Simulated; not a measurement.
# Layer-resolved density of states of Sr/Mo(100)

The density of states of Sr/Mo(100), projected onto the atoms of each layer (PBE, 5 × 5 k-points in the plane). Symbols along the top name the layers, the dashed line is the Fermi level. The brightest or darkest 1 % of values share one colour.

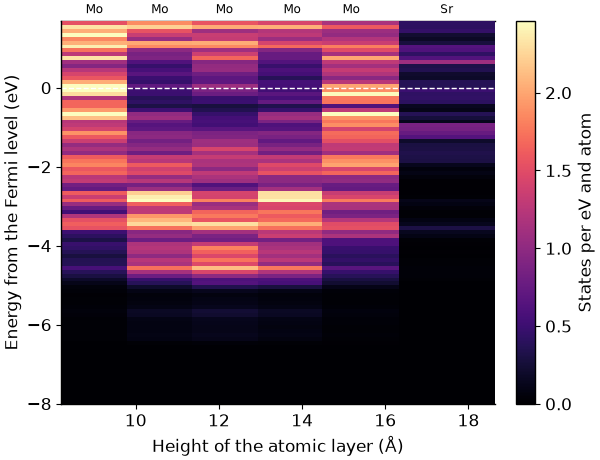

The filled Sr states in this window gather around −1.3 eV: 62 % of them lie within 0.75 eV of it. Within 1 eV of the Fermi level the Mo layer at 9.0 Å has the most states, 1.82 per eV and atom, and the Sr layer at 17.5 Å (one atom a cell, where full layers have four) the fewest, 0.41. There is one Sr atom to 39.7 Å² of surface. Sr sits on the upper face alone, in hollows; whether it would rather sit elsewhere isn't told here. The lower face is bare. Only some of the empty bands were computed, so the map stops below the last of them and may lack states near its top.

Cost of the run (relaxation of atoms and DOS, PBE, SrMo20, 21 atoms, k-mesh 5×5×1, cutoff 420 eV): 4.8 min of wall time on 4 threads of Arm Neoverse V2, shared host.
